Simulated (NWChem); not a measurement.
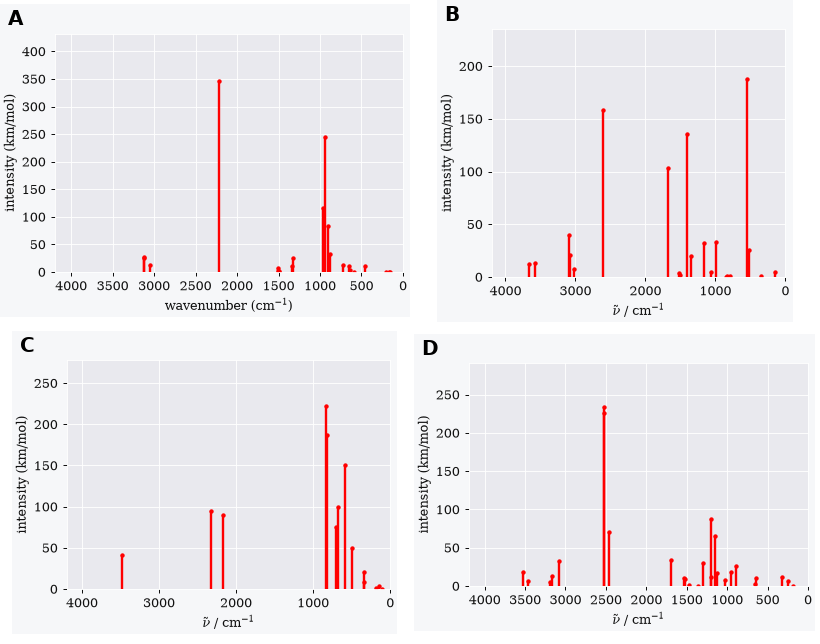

Unscaled harmonic wavenumbers and double-harmonic intensities, B3LYP/6-31G(d), NWChem, at a geometry relaxed at this level, isolated molecule. Modes within 2 cm⁻¹ of each other count as one line, with their intensities summed.

**Which panel belongs to which molecule?**
1. C₂H₈Si, SMILES C[SiH2]C
2. CH₈BN, SMILES [BH3-][NH2+]C
3. C₂H₂Cl₂Si, SMILES C#C[SiH](Cl)Cl
4. CH₆BN, SMILES CBN

A: 1 (most intense lines at 2220.7, 941.6 and 969.2 cm⁻¹)
B: 4 (most intense lines at 554.0, 2609.2 and 1408.3 cm⁻¹)
C: 3 (most intense lines at 833.8, 816.9 and 581.2 cm⁻¹)
D: 2 (most intense lines at 2522.4, 2520.3 and 1198.0 cm⁻¹)

Limits of at least one run: double-zeta basis.

Timing: 4 timed runs behind this (inputs of 7 to 11 atoms) took 54 s to 5.8 min of wall time each, on one thread of various AMD EPYC and Intel Xeon processors. The hosts were shared with other jobs.
